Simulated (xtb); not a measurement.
# Calculation of the molecule and its ions of C2HF5

The run: calculation of the molecule and its ions of C2HF5, SMILES FC(F)C(F)(F)F. Method and program: GFN1-xTB (xtb 6.7.1 later snapshot).

The geometry was optimised with GFN2-xTB.

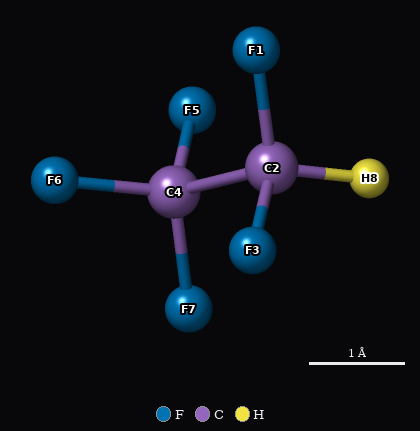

The input geometry (ball-and-stick view, seen at a tilt; atoms are numbered from 1 in the order of the input). Bond lengths as drawn: C–C 1.55 Å, C–F 1.33 to 1.34 Å and C–H 1.10 Å.

**Results in brief**

| quantity | value |
| --- | --- |
| outcome | converged |
| electrons treated | 44 |
| total energy | −30.480796 hartree |
| dispersion energy | −0.001775 hartree |
| basis functions | 30 |
| hardware | 1 thread of Arm Neoverse V2, 112 GiB of memory available, shared host |
| peak memory | 0.076 GiB |

**Input file (struc.xyz)**
```
8
C2HF5
F      1.10750    -0.57976     1.24458
C      0.19330    -0.71824     0.27346
F     -0.89749    -1.28524     0.80891
C     -0.17056     0.67263    -0.30425
F      0.91003     1.24192    -0.84141
F     -0.65992     1.49734     0.61066
F     -1.07778     0.54224    -1.27393
H      0.59491    -1.37088    -0.51802
```

**File input.inp**
```
$chrg 0
$spin 0
$end
```

Launched with:
```bash
xtb struc.xyz --acc 0.001 -I input.inp --vipea --gfn 2 > out.txt
```

**The program's output**
```
* xtb version 6.7.1
   ID    Z sym.   atoms
    1    9 F      1, 3, 5-7
    2    6 C      2, 4
    3    1 H      8

           -------------------------------------------------
          |                Calculation Setup                |
           -------------------------------------------------

          program call               : xtb struc.xyz --acc 0.001 -I input.inp --vipea --gfn 2
          coordinate file            : struc.xyz
          omp threads                :                     1

           -------------------------------------------------
          |                 G F N 1 - x T B                 |
           -------------------------------------------------

      * Hamiltonian:
        H0-scaling (s, p, d)           1.850000    2.250000    2.000000
        zeta-weighting                 0.000000
      * Dispersion:
        s8                             2.400000
        a1                             0.630000
        a2                             5.000000
        s9                             0.000000
      * Repulsion:
        kExp                           1.500000
        rExp                           1.000000
      * Coulomb:
        alpha                          2.000000
        third order                    atomic
        anisotropic                    false
      * Halogen bond correction:
        rad-scale                      1.300000
        damping                        0.440000

          ...................................................
          :                      SETUP                      :
          :.................................................:
          :  # basis functions                  30          :
          :  # atomic orbitals                  30          :
          :  # shells                           16          :
          :  # electrons                        44          :
          :  # halogen bonds                     0          :
          :  max. iterations                   250          :
          :  Hamiltonian                  GFN1-xTB          :
          :  restarted?                      false          :
          :  GBSA solvation                  false          :
          :  PC potential                    false          :
          :  electronic temp.          300.0000000     K    :
          :  accuracy                    0.0010000          :
          :  -> integral cutoff          0.5500000E+02      :
          :  -> integral neglect         0.1000000E-10      :
          :  -> SCF convergence          0.1000000E-08 Eh   :
          :  -> wf. convergence          0.2000000E-07 e    :
          :  Broyden damping             0.4000000          :
          :  net charge                          0          :
          :  unpaired electrons                  0          :
          ...................................................

 iter      E             dE          RMSdq      gap      omega  full diag
   1    -30.4294422 -0.304294E+02  0.648E+00    9.41       0.0  T
   2    -30.5498990 -0.120457E+00  0.373E+00    9.84       1.0  T
   3    -30.5504686 -0.569625E-03  0.169E+00    9.89       1.0  T
   4    -30.5510111 -0.542451E-03  0.139E-01    9.98       1.0  T
   5    -30.5512096 -0.198490E-03  0.122E-02    9.95       2.9  T
   6    -30.5512101 -0.508509E-06  0.132E-03    9.94      26.8  T
   7    -30.5512101 -0.170182E-07  0.198E-04    9.94     178.4  T
   8    -30.5512101 -0.303437E-09  0.507E-05    9.94     696.7  T
   9    -30.5512101 -0.121325E-10  0.385E-05    9.94     918.0  T
  10    -30.5512101 -0.124807E-10  0.110E-05    9.94    3215.2  T
  11    -30.5512101 -0.139266E-11  0.526E-09    9.94  100000.0  T
  12    -30.5512101 -0.319744E-13  0.197E-09    9.94  100000.0  T

   *** convergence criteria satisfied after 12 iterations ***

         #    Occupation            Energy/Eh            Energy/eV
      -------------------------------------------------------------
         1        2.0000           -0.9446349             -25.7048
       ...           ...                  ...                  ...
        16        2.0000           -0.5985639             -16.2878
        17        2.0000           -0.5960077             -16.2182
        18        2.0000           -0.5951382             -16.1945
        19        2.0000           -0.5939924             -16.1634
        20        2.0000           -0.5857340             -15.9386
        21        2.0000           -0.5746107             -15.6360
        22        2.0000           -0.5306120             -14.4387 (HOMO)
        23                         -0.1654646              -4.5025 (LUMO)
        24                         -0.1009054              -2.7458
        25                         -0.0786200              -2.1394
        26                         -0.0536460              -1.4598
        27                          0.0168945               0.4597
       ...                                ...                  ...
        30                          0.2285202               6.2184
      -------------------------------------------------------------
                  HL-Gap            0.3651474 Eh            9.9362 eV
             Fermi-level           -0.3480383 Eh           -9.4706 eV

 SCC (total)                   0 d,  0 h,  0 min,  0.005 sec
 SCC setup                      ...        0 min,  0.000 sec (  1.445%)
 Dispersion                     ...        0 min,  0.000 sec (  0.594%)
 classical contributions        ...        0 min,  0.000 sec (  0.119%)
 integral evaluation            ...        0 min,  0.001 sec ( 22.111%)
 iterations                     ...        0 min,  0.002 sec ( 35.357%)
 molecular gradient             ...        0 min,  0.002 sec ( 38.095%)
 printout                       ...        0 min,  0.000 sec (  2.076%)

         :::::::::::::::::::::::::::::::::::::::::::::::::::::
         ::                     SUMMARY                     ::
         :::::::::::::::::::::::::::::::::::::::::::::::::::::
         :: total energy             -30.480796119931 Eh    ::
         :: gradient norm              0.009040224901 Eh/a0 ::
         :: HOMO-LUMO gap              9.936167215428 eV    ::
         ::.................................................::
         :: SCC energy               -30.551210110925 Eh    ::
         :: -> electrostatic           0.100287737327 Eh    ::
         :: repulsion energy           0.072188602584 Eh    ::
         :: dispersion energy         -0.001774611590 Eh    ::
         :: halogen bond corr.         0.000000000000 Eh    ::
         :: add. restraining           0.000000000000 Eh    ::
         :: total charge              -0.000000000000 e     ::
         :::::::::::::::::::::::::::::::::::::::::::::::::::::

           -------------------------------------------------
          |        vertical delta SCC IP calculation        |
           -------------------------------------------------

 iter      E             dE          RMSdq      gap      omega  full diag
   1    -29.8755344 -0.298755E+02  0.129E+00    9.94       0.0  T
   2    -29.8813923 -0.585792E-02  0.902E-01   10.26       1.0  T
   3    -29.8819163 -0.523910E-03  0.448E-01   10.45       1.0  T
   4    -29.8820231 -0.106816E-03  0.881E-02   10.56       1.0  T
   5    -29.8820484 -0.253155E-04  0.276E-02   10.50       1.3  T
   6    -29.8820539 -0.547043E-05  0.431E-03   10.49       8.2  T
   7    -29.8820539 -0.340707E-07  0.248E-03   10.49      14.3  T
   8    -29.8820539  0.258537E-08  0.612E-04   10.49      57.8  T
   9    -29.8820539 -0.456362E-08  0.110E-04   10.49     322.0  T
  10    -29.8820539 -0.150692E-09  0.498E-06   10.49    7102.5  T
  11    -29.8820539 -0.401457E-12  0.260E-07   10.49  100000.0  T
  12    -29.8820539  0.710543E-14  0.202E-07   10.49  100000.0  T
  13    -29.8820539 -0.248690E-13  0.264E-08   10.49  100000.0  T
  14    -29.8820539  0.177636E-13  0.254E-10   10.49  100000.0  T
     SCC iter.                  ...        0 min,  0.002 sec
     gradient                   ...        0 min,  0.002 sec
------------------------------------------------------------------------
empirical IP shift (eV):    4.8455
delta SCC IP (eV):   13.3632
------------------------------------------------------------------------
           -------------------------------------------------
          |        vertical delta SCC EA calculation        |
           -------------------------------------------------

 iter      E             dE          RMSdq      gap      omega  full diag
   1    -30.4930158 -0.304930E+02  0.315E+00    1.06       0.0  T
   2    -30.4744688  0.185470E-01  0.238E+00    0.25       1.0  T
   3    -30.5109469 -0.364781E-01  0.233E+00    0.92       1.0  T
   4    -30.5229068 -0.119598E-01  0.155E+00    0.45       1.0  T
   5    -30.5115417  0.113651E-01  0.153E+00    0.06       1.0  T
   6    -30.5361649 -0.246232E-01  0.727E-01    0.13       1.0  T
   7    -30.5355551  0.609761E-03  0.734E-01    0.13       1.0  T
   8    -30.5401988 -0.464369E-02  0.225E-01    0.04       1.0  T
   9    -30.5408503 -0.651474E-03  0.287E-02    0.06       1.2  T
  10    -30.5406999  0.150403E-03  0.114E-01    0.05       1.0  T
  11    -30.5408317 -0.131882E-03  0.402E-02    0.05       1.0  T
  12    -30.5408486 -0.168856E-04  0.137E-02    0.05       2.6  T
  13    -30.5408508 -0.218830E-05  0.369E-04    0.06      95.8  T
  14    -30.5408508 -0.792717E-09  0.269E-04    0.06     131.5  T
  15    -30.5408508 -0.397346E-09  0.185E-04    0.06     191.0  T
  16    -30.5408508 -0.374037E-09  0.455E-05    0.06     777.2  T
  17    -30.5408508 -0.232099E-10  0.641E-06    0.06    5517.9  T
  18    -30.5408508 -0.341061E-12  0.359E-06    0.06    9841.2  T
  19    -30.5408508 -0.106581E-12  0.509E-07    0.06   69509.3  T
  20    -30.5408508 -0.213163E-13  0.332E-09    0.06  100000.0  T
  21    -30.5408508 -0.710543E-14  0.173E-10    0.06  100000.0  T
     SCC iter.                  ...        0 min,  0.002 sec
     gradient                   ...        0 min,  0.002 sec
------------------------------------------------------------------------
empirical EA shift (eV):    4.8455
delta SCC EA (eV):   -5.1274
------------------------------------------------------------------------
           -------------------------------------------------
          |                Property Printout                |
           -------------------------------------------------

    * Orbital Energies and Occupations

         #    Occupation            Energy/Eh            Energy/eV
      -------------------------------------------------------------
         1        2.0000           -0.7057696             -19.2050
       ...           ...                  ...                  ...
        11        2.0000           -0.3933064             -10.7024
        12        2.0000           -0.3903915             -10.6231
        13        2.0000           -0.3815948             -10.3837
        14        2.0000           -0.3793812             -10.3235
        15        2.0000           -0.3675943             -10.0027
        16        2.0000           -0.3642258              -9.9111
        17        2.0000           -0.3635462              -9.8926
        18        2.0000           -0.3592568              -9.7759
        19        2.0000           -0.3382753              -9.2049
        20        2.0000           -0.3255765              -8.8594
        21        2.0000           -0.3048833              -8.2963
        22        2.0000           -0.2587114              -7.0399
        23        0.7452            0.1651737               4.4946 (HOMO)
        24        0.2548            0.1672132               4.5501 (LUMO)
        25                          0.1918724               5.2211
        26                          0.2078900               5.6570
        27                          0.2880855               7.8392
        28                          0.3083465               8.3905
        29                          0.3275664               8.9135
        30                          0.5458435              14.8532
      -------------------------------------------------------------
                  HL-Gap            0.0020395 Eh            0.0555 eV
             Fermi-level            0.0597123 Eh            1.6249 eV

  Mulliken/CM5 charges         n(s)   n(p)   n(d)
     1     -0.33456 -0.35951   1.829  5.505  0.000
     2      0.42985  0.42520   1.060  2.510  0.000
     3     -0.33456 -0.35950   1.829  5.505  0.000
     4      0.58207  0.63941   1.035  2.383  0.000
     5     -0.31482 -0.33627   1.828  5.486  0.000
     6     -0.29721 -0.31820   1.819  5.478  0.000
     7     -0.31483 -0.33629   1.828  5.486  0.000
     8     -0.41594 -0.35484   1.416  0.000  0.000

Wiberg/Mayer (AO) data.
largest (>0.10) Wiberg bond orders for each atom

 ---------------------------------------------------------------------------
     #   Z sym  total        # sym  WBO       # sym  WBO       # sym  WBO
 ---------------------------------------------------------------------------
     1   9      0.933 --     2      0.839
     2   6      3.603 --     8      0.937     4      0.917     3      0.839
                             1      0.839
     3   9      0.933 --     2      0.839
     4   6      3.579 --     2      0.917     6      0.892     5      0.833
                             7      0.833
     5   9      0.954 --     4      0.833
     6   9      1.004 --     4      0.892
     7   9      0.954 --     4      0.833
     8   1      1.104 --     2      0.937
 ---------------------------------------------------------------------------

Topologies differ in total number of bonds
Writing topology from bond orders to xtbtopo.mol

 dipole moment from electron density (au)
     X       Y       Z
  -0.2539   0.7132   0.0137  total (Debye):    1.924

           -------------------------------------------------
          | TOTAL ENERGY              -30.470436832928 Eh   |
          | GRADIENT NORM               0.235875259576 Eh/α |
          | HOMO-LUMO GAP               0.055498426943 eV   |
           -------------------------------------------------

------------------------------------------------------------------------
------------------------------------------------------------------------
 total:
 *  cpu-time:     0 d,  0 h,  0 min,  0.019 sec
 * ratio c/w:     1.000 speedup
 SCF:
 *  cpu-time:     0 d,  0 h,  0 min,  0.015 sec
 * ratio c/w:     1.000 speedup
```

**Standard error**
```
normal termination of xtb
```
